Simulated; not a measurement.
# NH: geometry relaxation

The run: geometry relaxation of NH (imidogen), multiplicity 3, SMILES [NH]. Method and program: CCSD/def2-mTZVP, UHF.

The atoms were displaced at random from an optimised geometry.

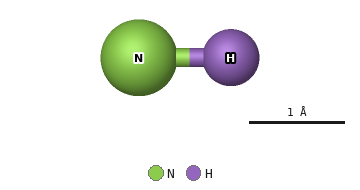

The input geometry (ball-and-stick view, seen on its broad side). Bond lengths as drawn: H–N 0.97 Å.

## Results in brief

- outcome: converged
- total energy: −55.104872 hartree
- SCF energy: −54.978333 hartree
- MP2 energy: −55.085562 hartree
- CCSD energy: −55.104872 hartree
- correlation energy: −0.126539 hartree
- basis functions: 22
- largest force: 0.000 eV/Å
- T1 diagnostic: 0.010
- ⟨S²⟩: 2.017
- SCF solution under orbital rotations: stable
- hardware: 1 thread of Arm Neoverse V1, 24 GiB of memory available, shared host
- wall time: 1.8 s
- peak memory: 0.086 GiB

## Input
```yaml
crystal:
  periodic: [false, false, false]
  atoms:
    - {symbol: "N", position_ang: [-0.033269, -0.082141, 0.008497]}
    - {symbol: H, position_ang: [-0.103609, -0.012185, 0.971534]}
basis:
  gaussian:
    orbitals: def2-mTZVP
total_charge: 0
magnetization:
  spin_polarized: true
  initial_magnetization: 2
correlation:
  method: ccsd
scf:
  omitted_lower_state_checks: [cluster_reference]
relax: {}
```

Launch command:
```bash
dft run input.yaml --threads 1 --pin off --max-ram 2610MiB --events-out events.jsonl --progress --plain --runs-dir runs
```

## The program's output
```
The last accepted step is kept in runs//last_step.txt (removed where the run ends without a failure and the disk answers)
Functional definition: HF
  name "HF"
  exchange = exact_x
  correlation = 0
these checks for a lower state are left out or cut short: cluster_reference
197 factors; integrals over basis functions are off by at most 6.8e-4 eV
mean field evaluation 1: about -1495.5908 eV, gradient 8.5e0 eV
mean field evaluation 2: about -1495.5908 eV, gradient 8.5e0 eV
mean field evaluation 4: about -1495.9679 eV, gradient 6.9e-1 eV
mean field evaluation 8: about -1495.9718 eV, gradient 2.0e-6 eV
mean field -1495.97179421 eV, -54.9759494310 hartree, gradient 2.1e-6 eV, S^2 2.014025; 0 other end points of the search recorded, 0 dependent functions left out
1 core orbitals not correlated: weight in the atoms' cores, before any rotation towards them, 1.000 or more for the frozen orbitals, at most 0.000 for the correlated occupied ones
reference -1495.97179421 eV, -54.9759494310 hartree; 4, 2 occupied and 17, 19 virtual orbitals, 197 factors
second order -2.87449088 eV of doubles, -0.00000000 eV of singles
cycle   1  -3.24488240 eV  change   -3.7e-1 eV  update   3.4e-2
cycle   2  -3.36694525 eV  change   -1.2e-1 eV  update   1.3e-2
cycle   3  -3.37454330 eV  change   -7.6e-3 eV  update   4.1e-3
cycle   4  -3.37510548 eV  change   -5.6e-4 eV  update   1.3e-3
cycle   5  -3.37558754 eV  change   -4.8e-4 eV  update   5.1e-4
cycle   6  -3.37571196 eV  change   -1.2e-4 eV  update   1.9e-4
cycle   7  -3.37573798 eV  change   -2.6e-5 eV  update   6.1e-5
cycle   8  -3.37572690 eV  change    1.1e-5 eV  update   2.5e-5
cycle   9  -3.37572504 eV  change    1.9e-6 eV  update   8.0e-6
cycle  10  -3.37572638 eV  change   -1.3e-6 eV  update   2.2e-6
cycle  11  -3.37572629 eV  change    8.6e-8 eV  update   7.3e-7
the calculation of the forces begins
relax step   1: F+E_penalty+E_count = -1499.34752050 eV  Δ(F+E_penalty+E_count) = +0.000e0 eV  max|allowed force component| = 3.652e0 eV/Å  Δτ_max = 0.0000 Å  (32 SCF iters, accepted)
these checks for a lower state are left out or cut short: starts, cluster_reference, orbital_swaps, neighbouring_geometries, increment
197 factors; integrals over basis functions are off by at most 8.1e-4 eV
mean field evaluation 16: about -1496.0471 eV, gradient 8.2e-6 eV
mean field -1496.04707802 eV, -54.9787160602 hartree, gradient 2.3e-6 eV, S^2 2.015702; 0 other end points of the search recorded, 0 dependent functions left out
1 core orbitals not correlated: weight in the atoms' cores, before any rotation towards them, 1.000 or more for the frozen orbitals, at most 0.000 for the correlated occupied ones
reference -1496.04707802 eV, -54.9787160602 hartree; 4, 2 occupied and 17, 19 virtual orbitals, 197 factors
second order -2.90475676 eV of doubles, -0.00000000 eV of singles
cycle   1  -3.28135706 eV  change   -3.8e-1 eV  update   3.6e-2
cycle   2  -3.41203515 eV  change   -1.3e-1 eV  update   1.4e-2
cycle   3  -3.42077411 eV  change   -8.7e-3 eV  update   4.4e-3
cycle   4  -3.42155893 eV  change   -7.8e-4 eV  update   1.6e-3
cycle   5  -3.42219769 eV  change   -6.4e-4 eV  update   6.7e-4
cycle   6  -3.42237509 eV  change   -1.8e-4 eV  update   2.6e-4
cycle   7  -3.42241090 eV  change   -3.6e-5 eV  update   8.9e-5
cycle   8  -3.42238962 eV  change    2.1e-5 eV  update   3.4e-5
cycle   9  -3.42238750 eV  change    2.1e-6 eV  update   9.6e-6
cycle  10  -3.42238890 eV  change   -1.4e-6 eV  update   2.5e-6
cycle  11  -3.42238869 eV  change    2.1e-7 eV  update   8.0e-7
the calculation of the forces begins
relax step   2: F+E_penalty+E_count = -1499.46946671 eV  Δ(F+E_penalty+E_count) = -1.219e-1 eV  max|allowed force component| = 9.077e-1 eV/Å  Δτ_max = 0.0276 Å  (29 SCF iters, accepted)
these checks for a lower state are left out or cut short: starts, cluster_reference, orbital_swaps, neighbouring_geometries, increment
197 factors; integrals over basis functions are off by at most 8.8e-4 eV
mean field -1496.03983317 eV, -54.9784498166 hartree, gradient 3.4e-6 eV, S^2 2.016510; 0 other end points of the search recorded, 0 dependent functions left out
1 core orbitals not correlated: weight in the atoms' cores, before any rotation towards them, 1.000 or more for the frozen orbitals, at most 0.000 for the correlated occupied ones
reference -1496.03983317 eV, -54.9784498166 hartree; 4, 2 occupied and 17, 19 virtual orbitals, 197 factors
second order -2.91570319 eV of doubles, -0.00000000 eV of singles
cycle   1  -3.29469089 eV  change   -3.8e-1 eV  update   3.7e-2
cycle   2  -3.42882889 eV  change   -1.3e-1 eV  update   1.5e-2
cycle   3  -3.43804407 eV  change   -9.2e-3 eV  update   4.6e-3
cycle   4  -3.43893651 eV  change   -8.9e-4 eV  update   1.7e-3
cycle   5  -3.43965076 eV  change   -7.1e-4 eV  update   7.4e-4
cycle   6  -3.43985330 eV  change   -2.0e-4 eV  update   2.9e-4
cycle   7  -3.43989189 eV  change   -3.9e-5 eV  update   9.9e-5
cycle   8  -3.43986669 eV  change    2.5e-5 eV  update   3.7e-5
cycle   9  -3.43986419 eV  change    2.5e-6 eV  update   1.0e-5
cycle  10  -3.43986561 eV  change   -1.4e-6 eV  update   2.7e-6
cycle  11  -3.43986529 eV  change    3.3e-7 eV  update   8.3e-7
the calculation of the forces begins
relax step   3: F+E_penalty+E_count = -1499.47969845 eV  Δ(F+E_penalty+E_count) = -1.023e-2 eV  max|allowed force component| = 1.379e-1 eV/Å  Δτ_max = 0.0099 Å  (27 SCF iters, accepted)
these checks for a lower state are left out or cut short: starts, cluster_reference, orbital_swaps, neighbouring_geometries, increment
197 factors; integrals over basis functions are off by at most 9.0e-4 eV
mean field evaluation 32: about -1496.0361 eV, gradient 1.2e-4 eV
mean field -1496.03619303 eV, -54.9783160440 hartree, gradient 2.6e-6 eV, S^2 2.016707; 0 other end points of the search recorded, 0 dependent functions left out
1 core orbitals not correlated: weight in the atoms' cores, before any rotation towards them, 1.000 or more for the frozen orbitals, at most 0.000 for the correlated occupied ones
reference -1496.03619303 eV, -54.9783160440 hartree; 4, 2 occupied and 17, 19 virtual orbitals, 197 factors
second order -2.91811375 eV of doubles, -0.00000000 eV of singles
cycle   1  -3.29763911 eV  change   -3.8e-1 eV  update   3.7e-2
cycle   2  -3.43256759 eV  change   -1.3e-1 eV  update   1.5e-2
cycle   3  -3.44189386 eV  change   -9.3e-3 eV  update   4.7e-3
cycle   4  -3.44281227 eV  change   -9.2e-4 eV  update   1.7e-3
cycle   5  -3.44354482 eV  change   -7.3e-4 eV  update   7.5e-4
cycle   6  -3.44375339 eV  change   -2.1e-4 eV  update   3.0e-4
cycle   7  -3.44379258 eV  change   -3.9e-5 eV  update   1.0e-4
cycle   8  -3.44376652 eV  change    2.6e-5 eV  update   3.7e-5
cycle   9  -3.44376396 eV  change    2.6e-6 eV  update   1.0e-5
cycle  10  -3.44376524 eV  change   -1.3e-6 eV  update   2.7e-6
cycle  11  -3.44376512 eV  change    1.2e-7 eV  update   8.3e-7
the calculation of the forces begins
relax step   4: F+E_penalty+E_count = -1499.47995815 eV  Δ(F+E_penalty+E_count) = -2.597e-4 eV  max|allowed force component| = 1.862e-2 eV/Å  Δτ_max = 0.0022 Å  (28 SCF iters, accepted)
these checks for a lower state are left out or cut short: starts, cluster_reference, orbital_swaps, neighbouring_geometries, increment
197 factors; integrals over basis functions are off by at most 9.0e-4 eV
mean field -1496.03666604 eV, -54.9783334271 hartree, gradient 5.4e-6 eV, S^2 2.016683; 0 other end points of the search recorded, 0 dependent functions left out
1 core orbitals not correlated: weight in the atoms' cores, before any rotation towards them, 1.000 or more for the frozen orbitals, at most 0.000 for the correlated occupied ones
reference -1496.03666604 eV, -54.9783334271 hartree; 4, 2 occupied and 17, 19 virtual orbitals, 197 factors
second order -2.91782505 eV of doubles, -0.00000000 eV of singles
cycle   1  -3.29728569 eV  change   -3.8e-1 eV  update   3.7e-2
cycle   2  -3.43211909 eV  change   -1.3e-1 eV  update   1.5e-2
cycle   3  -3.44143184 eV  change   -9.3e-3 eV  update   4.6e-3
cycle   4  -3.44234711 eV  change   -9.2e-4 eV  update   1.7e-3
cycle   5  -3.44307751 eV  change   -7.3e-4 eV  update   7.5e-4
cycle   6  -3.44328511 eV  change   -2.1e-4 eV  update   3.0e-4
cycle   7  -3.44332456 eV  change   -3.9e-5 eV  update   1.0e-4
cycle   8  -3.44329839 eV  change    2.6e-5 eV  update   3.7e-5
cycle   9  -3.44329590 eV  change    2.5e-6 eV  update   1.0e-5
cycle  10  -3.44329733 eV  change   -1.4e-6 eV  update   2.7e-6
cycle  11  -3.44329708 eV  change    2.5e-7 eV  update   8.3e-7
the calculation of the forces begins
relax step   5: F+E_penalty+E_count = -1499.47996313 eV  Δ(F+E_penalty+E_count) = -4.976e-6 eV  max|allowed force component| = 1.067e-4 eV/Å  Δτ_max = 0.0003 Å  (20 SCF iters, accepted)
these checks for a lower state are left out or cut short: cluster_reference
197 factors; integrals over basis functions are off by at most 9.0e-4 eV
mean field -1496.03666604 eV, -54.9783334271 hartree, gradient 5.4e-6 eV, S^2 2.016683; 1 other end points of the search recorded, 0 dependent functions left out
1 core orbitals not correlated: weight in the atoms' cores, before any rotation towards them, 1.000 or more for the frozen orbitals, at most 0.000 for the correlated occupied ones
reference -1496.03666604 eV, -54.9783334271 hartree; 4, 2 occupied and 17, 19 virtual orbitals, 197 factors
second order -2.91782505 eV of doubles, -0.00000000 eV of singles
cycle   1  -3.29728569 eV  change   -3.8e-1 eV  update   3.7e-2
cycle   2  -3.43211909 eV  change   -1.3e-1 eV  update   1.5e-2
cycle   3  -3.44143184 eV  change   -9.3e-3 eV  update   4.6e-3
cycle   4  -3.44234711 eV  change   -9.2e-4 eV  update   1.7e-3
cycle   5  -3.44307751 eV  change   -7.3e-4 eV  update   7.5e-4
cycle   6  -3.44328511 eV  change   -2.1e-4 eV  update   3.0e-4
cycle   7  -3.44332456 eV  change   -3.9e-5 eV  update   1.0e-4
cycle   8  -3.44329839 eV  change    2.6e-5 eV  update   3.7e-5
cycle   9  -3.44329590 eV  change    2.5e-6 eV  update   1.0e-5
cycle  10  -3.44329733 eV  change   -1.4e-6 eV  update   2.7e-6
cycle  11  -3.44329708 eV  change    2.5e-7 eV  update   8.3e-7
```

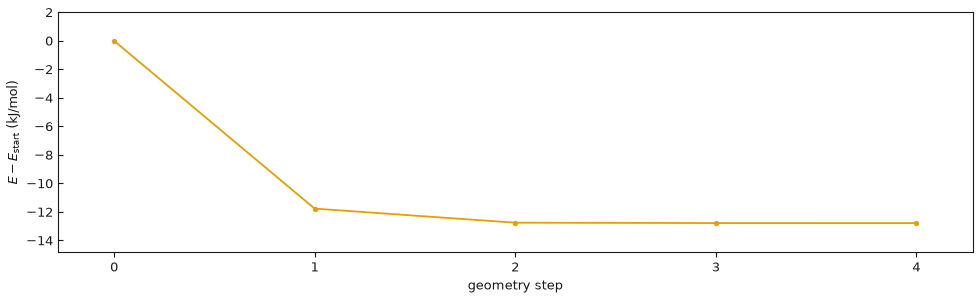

Progress of the relaxation, step by step (the first geometry is step 0 here and step 1 in the log).

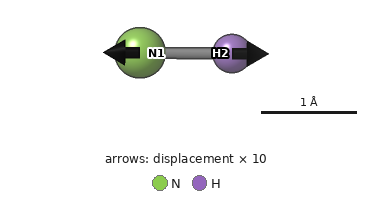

The starting structure with the displacements as black arrows, magnified 10 times (ball-and-stick view, seen at a tilt). The two geometries are laid on each other by the best rigid fit. After 4 geometry steps the energy has fallen by 12.8 kJ/mol. The largest force component goes from 3.7 to 0.00011 eV/Å. The largest moves after the best rigid fit, 0.039 Å, are those of N1 and H2. Largest moves by element: N 0.039 Å, H 0.039 Å. Among the contacts that change: N1–H2 0.968 → 1.047 Å. (Atoms are counted from 1 in the order of the input.)

```
the calculation of the forces begins
Total energy: -1499.47996313 eV, -55.1048722609 hartree
Atom 0 at    -0.030408    -0.084987    -0.030678 Å, force    -0.000008     0.000008     0.000107 eV/Å
Atom 1 at    -0.106470    -0.009339     1.010709 Å, force     0.000008    -0.000008    -0.000107 eV/Å
Dipole moment:    -0.025825     0.025684     0.353577 e Å
Checks for a lower state left out: cluster_reference
```

## Trajectory as extended XYZ (Å, eV, eV/Å), 5 frames, from step=1 to step=5
```
2
Properties=species:S:1:pos:R:3:forces:R:3 step=1 energy=-1499.34752
N    -0.0333   -0.0821    0.0085    0.2667  -0.2653  -3.6521
H    -0.1036   -0.0122    0.9715   -0.2667   0.2653   3.6521
2
Properties=species:S:1:pos:R:3:forces:R:3 step=2 energy=-1499.46947
N    -0.0313   -0.0841   -0.0189    0.0663  -0.0659  -0.9077
H    -0.1056   -0.0102    0.9990   -0.0663   0.0659   0.9077
2
Properties=species:S:1:pos:R:3:forces:R:3 step=3 energy=-1499.47970
N    -0.0305   -0.0848   -0.0288    0.0101  -0.0100  -0.1379
H    -0.1063   -0.0095    1.0088   -0.0101   0.0100   0.1379
2
Properties=species:S:1:pos:R:3:forces:R:3 step=4 energy=-1499.47996
N    -0.0304   -0.0850   -0.0309   -0.0014   0.0014   0.0186
H    -0.1065   -0.0093    1.0110    0.0014  -0.0014  -0.0186
2
Properties=species:S:1:pos:R:3:forces:R:3 step=5 energy=-1499.47996
N    -0.0304   -0.0850   -0.0307    0.0000   0.0000   0.0001
H    -0.1065   -0.0093    1.0107    0.0000   0.0000  -0.0001
```
